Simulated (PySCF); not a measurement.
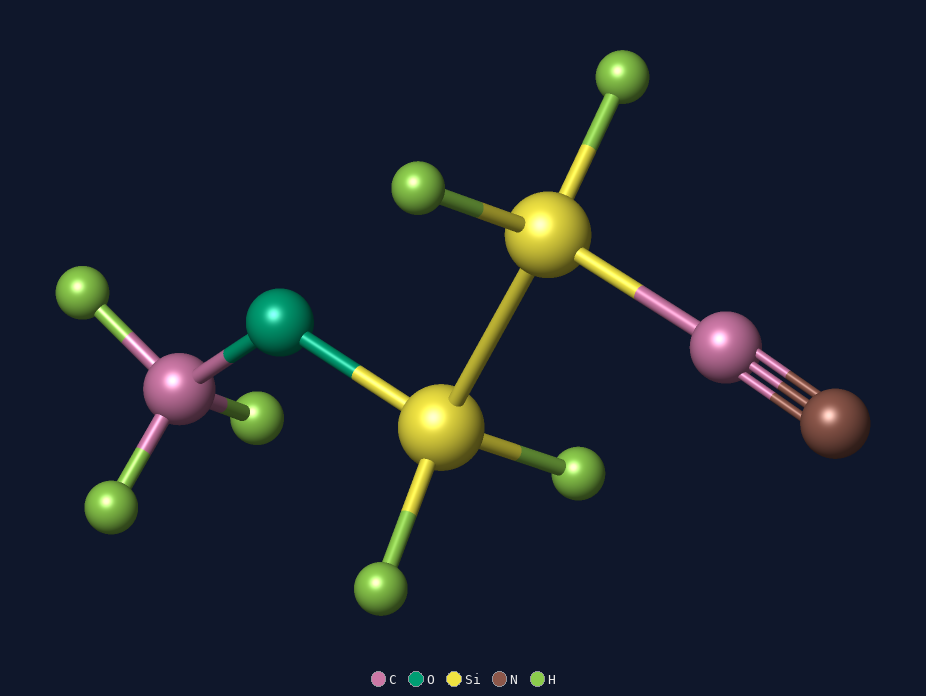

Simulated data, not a measurement (program: PySCF).

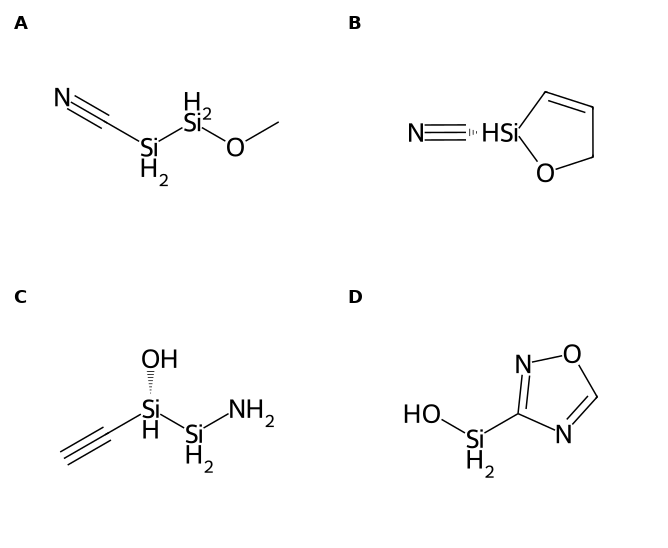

**The first picture shows one of the molecules drawn in the second. Which?**

A, `CO[SiH2][SiH2]C#N`.

Time and hardware: 4 timed runs behind this (inputs of 11 to 13 atoms) took 41 s to 2.9 min of wall time each, on one thread of Arm Neoverse V1. The hosts were shared with other jobs.
